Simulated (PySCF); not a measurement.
## C8H10BN: NMR shielding calculation

C8H10BN, computed with GIAO PBE0/pcSseg-1 NMR shielding, non-relativistic, gas phase (PySCF 2.14.0).

The geometry comes from this level: GFN2-xTB. It belongs to a series of runs on one base structure; here: constitutional isomer. Figures and captions count atoms from 1; the log counts them from 0 in places.

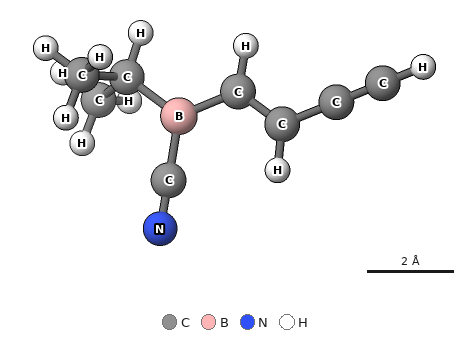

Figure 1. The input geometry (ball-and-stick view, seen at a tilt).

## Input file
```
{"job": {"kind": "nmr", "xc": "PBE0", "basis": "pcSseg-1"}, "charge": 0, "multiplicity": 1}
C      4.862450    -0.430657    -0.593508
C      3.698578    -0.207878    -0.802937
C      2.340642     0.049037    -1.044394
C      1.371873    -0.101705    -0.116706
B     -0.112362     0.183736    -0.391968
C     -0.535102     0.638104    -1.781723
N     -0.865986     0.975269    -2.829942
C     -1.250055    -0.020155     0.701575
C     -2.170023     1.202875     0.819890
C     -2.089772    -1.251021     0.315644
H      5.878860    -0.621024    -0.414892
H      2.099902     0.387702    -2.045759
H      1.685616    -0.440526     0.865533
H     -0.821803    -0.211943     1.692217
H     -2.656844     1.411091    -0.130979
H     -1.601429     2.083454     1.113023
H     -2.940170     1.028223     1.569787
H     -2.873515    -1.416901     1.052816
H     -1.469142    -2.143812     0.265655
H     -2.556868    -1.103191    -0.656064
```

The first line tells a small driver script what to run in PySCF; the rest is the geometry in Å.

Launched with:
```bash
OMP_NUM_THREADS=1 python <driver script> task.json out
```

## Output
```
coarse grid: 17040 points
cycle   1  E = -389.7298544216  dE =  1.186e+00  |g| = 5.063e-01  |ddm| = 4.192e+00
cycle   2  E = -389.6847859955  dE =  4.507e-02  |g| = 6.959e-01  |ddm| = 1.076e+00
cycle   3  E = -389.7882519971  dE = -1.035e-01  |g| = 2.176e-01  |ddm| = 5.421e-01
cycle   4  E = -389.7978985058  dE = -9.647e-03  |g| = 6.473e-02  |ddm| = 1.626e-01
cycle   5  E = -389.7987584337  dE = -8.599e-04  |g| = 2.164e-02  |ddm| = 5.622e-02
cycle   6  E = -389.7988759068  dE = -1.175e-04  |g| = 7.202e-03  |ddm| = 2.525e-02
cycle   7  E = -389.7988906507  dE = -1.474e-05  |g| = 1.508e-03  |ddm| = 7.828e-03
cycle   8  E = -389.7988911327  dE = -4.820e-07  |g| = 7.345e-04  |ddm| = 1.640e-03
final grid: 165584 points
cycle   9  E = -389.8578816426  dE = -4.752e-05  |g| = 8.553e-03  |ddm| = 5.512e-02
cycle  10  E = -389.8578736572  dE =  7.985e-06  |g| = 1.028e-02  |ddm| = 1.520e-02
cycle  11  E = -389.8578990788  dE = -2.542e-05  |g| = 2.699e-03  |ddm| = 8.510e-03
cycle  12  E = -389.8579008395  dE = -1.761e-06  |g| = 4.874e-04  |ddm| = 2.102e-03
cycle  13  E = -389.8579008971  dE = -5.758e-08  |g| = 1.053e-04  |ddm| = 4.722e-04
cycle  14  E = -389.8579008995  dE = -2.358e-09  |g| = 4.679e-05  |ddm| = 1.347e-04
cycle  15  E = -389.8579009000  dE = -4.786e-10  |g| = 2.352e-05  |ddm| = 5.400e-05
```

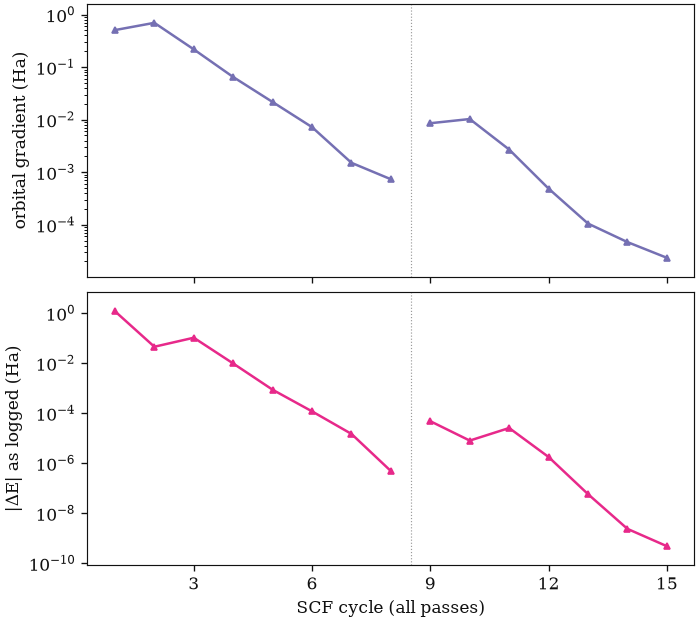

Figure 2. Convergence of the self-consistent field: orbital gradient and size of the energy change against the SCF cycle. The dotted line marks the change from a coarse to the final integration grid. The first 8 cycles use a coarse grid, the final grid takes over at cycle 9, and the field converges after 15 cycles in all.

```
converged SCF energy = -389.8579009000

GIAO shielding tensors (ppm)
atom      isotropic    diamagn.    paramagn.     s11        s22        s33       span
  0 C       78.304     257.534    -179.230     32.188     41.081    161.642    129.454
  1 C       97.791     248.869    -151.078     -4.090      0.825    296.637    300.727
  2 C       33.404     259.780    -226.376    -82.525     27.103    155.635    238.159
  3 C       29.214     257.748    -228.535    -92.821     16.649    163.814    256.634
  4 B       41.293     191.109    -149.816    -38.313     49.253    112.939    151.252
  5 C       56.172     263.106    -206.934    -63.989    -56.964    289.471    353.460
  6 N     -115.165     339.413    -454.579   -291.797   -251.197    197.498    489.295
  7 C      154.701     249.080     -94.379    138.195    160.191    165.717     27.523
  8 C      165.719     247.131     -81.412    152.141    159.615    185.401     33.260
  9 C      166.822     247.740     -80.918    155.269    158.722    186.475     31.205
 10 H       27.716      33.396      -5.680     24.695     25.089     33.362      8.667
 11 H       24.404      29.240      -4.836     21.490     22.789     28.933      7.444
 12 H       24.168      33.194      -9.026     18.867     23.704     29.933     11.066
 13 H       29.801      33.989      -4.188     26.532     27.869     35.002      8.470
 14 H       30.288      30.165       0.123     26.490     29.297     35.078      8.587
 15 H       30.602      30.075       0.526     26.323     28.100     37.382     11.059
 16 H       30.547      29.234       1.313     26.487     28.086     37.067     10.580
 17 H       30.467      29.412       1.055     26.684     27.770     36.946     10.262
 18 H       30.766      30.607       0.159     26.123     28.644     37.531     11.407
 19 H       30.619      30.416       0.204     26.700     29.612     35.546      8.846
```

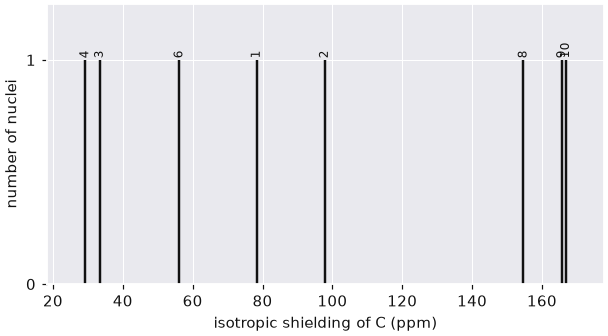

Figure 3. Isotropic shieldings of the carbon nuclei in this fixed geometry, labelled by atom number; shielding grows to the right, so chemical shift grows to the left. The least shielded is C4 (29.2 ppm), the most shielded C10 (166.8 ppm).

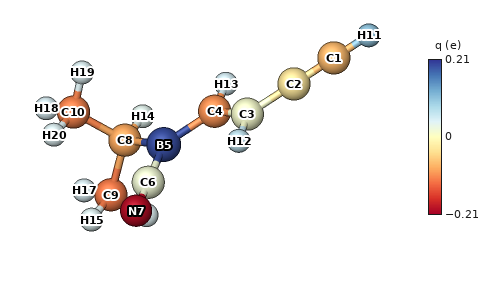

Figure 4. Hirshfeld charges, as the colour of each atom (ball-and-stick view, seen at a tilt; atoms are numbered from 1 in the order of the input). By element: C −0.12 to +0.02, B +0.19, N −0.20 and H +0.04 to +0.10 e.

## Key numbers

| quantity | value |
| --- | --- |
| outcome | converged |
| total energy | −389.857901 hartree |
| HOMO | −7.91 eV |
| LUMO | −3.08 eV |
| dipole moment | 3.82 D |
| isotropic shielding, C | 29.2 to 166.8 ppm |
| isotropic shielding, B | 41.3 ppm |
| isotropic shielding, N | −115.2 ppm |
| isotropic shielding, H | 24.2 to 30.8 ppm |
| hardware | 1 CPU thread, shared host |
| wall time | 2.1 min |
| peak memory | 0.97 GiB |

Hardware used: one thread of Intel Xeon at 2.5 GHz. The machine was shared with other jobs.
